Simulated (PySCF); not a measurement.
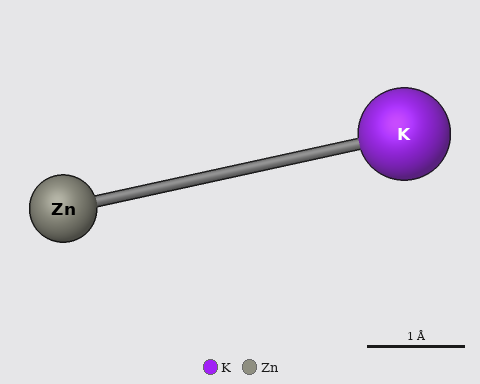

A diatomic species, drawn at its wB97X/3-21G bond length. The species has charge +1 and is a spin singlet. Program: PySCF 2.14.0; non-relativistic.

Give the equilibrium distance, the harmonic wavenumber and the dissociation energy to ground-configuration atoms with CCSD/3-21G; M06-L/3-21G; MP2/3-21G; PBE/3-21G; wB97X/3-21G.

The species is KZn⁺.

```csv
level,r_e (Å),ω_e (cm⁻¹),D_e (eV)
CCSD/3-21G,3.870,67,0.23
M06-L/3-21G,3.698,80,0.38
MP2/3-21G,3.846,69,0.26
PBE/3-21G,3.544,91,0.43
wB97X/3-21G,3.617,81,0.32
```
